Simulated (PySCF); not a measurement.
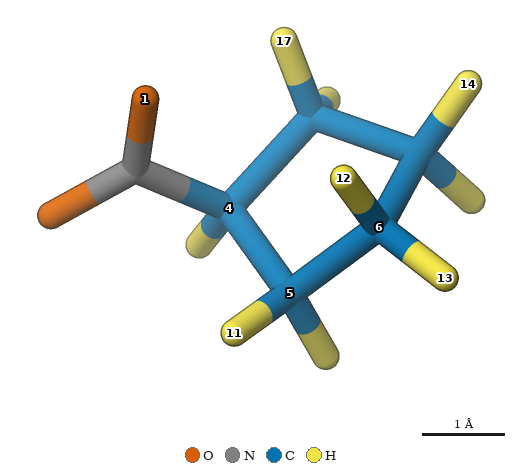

C₅H₉NO₂, before the relaxation. Style: stick. Shown at a tilt.

The start comes from GFN2-xTB. Its atoms were then displaced at random by about 0.01 Å.

These are results of PySCF, PBE0-D3(BJ)/def2-SVP geometry optimisation, gas phase, not measurements.

```xyz
17

O     1.5654    1.1319   -1.4091
N     1.8962    0.5136   -0.4570
O     3.0149    0.1525   -0.2523
C     0.9138    0.0864    0.5247
C     0.2571   -1.2258   -0.0227
C    -1.0095   -0.7482   -0.7266
C    -1.5263    0.3221    0.2167
C    -0.2583    1.0929    0.6293
H     1.4187   -0.0749    1.4817
H    -0.0004   -1.8672    0.8379
H     0.9367   -1.7662   -0.6524
H    -0.7451   -0.3103   -1.6814
H    -1.7416   -1.5534   -0.8951
H    -2.2839    0.9767   -0.2515
H    -2.0064   -0.1516    1.0867
H    -0.3552    1.5145    1.6456
H    -0.0926    1.9188   -0.0647
```

**Predict the outcome.**

Over 6 geometry steps the energy falls by 3.70 kcal/mol. O3 moves most after the best rigid fit: 0.21 Å. By element the largest moves are O 0.21 Å, H 0.12 Å, C 0.05 Å, N 0.03 Å. Some distances before and after: N2–C4 1.453 → 1.507 Å, C4–C5 1.566 → 1.537 Å, O1–N2 1.182 → 1.211 Å, C5–H11 1.073 → 1.100 Å. Among the angles between lasting bonds that change: N2–C4–H9 108.8° → 103.6°, O1–N2–C4 120.6° → 117.8°, C8–C4–H9 112.7° → 114.8°.

Final geometry:

```xyz
17

O     1.5001    1.0107   -1.5169
N     1.9061    0.5301   -0.4823
O     3.0679    0.3528   -0.2025
C     0.8862    0.0610    0.5227
C     0.2422   -1.2291   -0.0102
C    -1.0175   -0.7569   -0.7280
C    -1.5317    0.3481    0.1913
C    -0.2628    1.0719    0.6713
H     1.4762   -0.1000    1.4313
H    -0.0273   -1.8487    0.8606
H     0.9343   -1.8220   -0.6261
H    -0.7501   -0.3401   -1.7111
H    -1.7449   -1.5664   -0.8883
H    -2.2400    1.0287   -0.3029
H    -2.0599   -0.0992    1.0497
H    -0.3423    1.4233    1.7097
H    -0.0529    1.9477    0.0420
```

After the run, drawn alike:

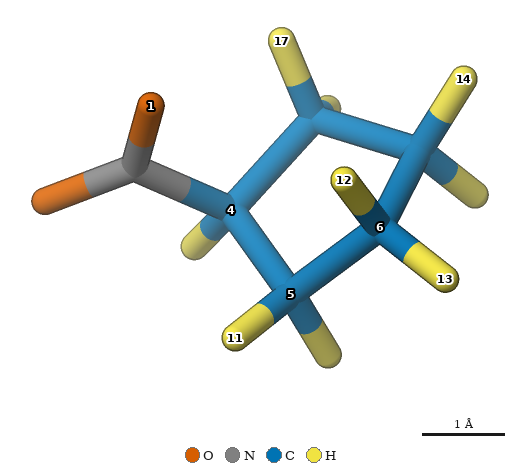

The PBE0-D3(BJ)/def2-SVP geometry optimisation behind this (17 atoms in its input) took 83 s (wall time) on one thread of Intel Xeon Platinum 8488C, with a peak memory of 0.73 GiB. The host was shared with other jobs, which can slow a run.
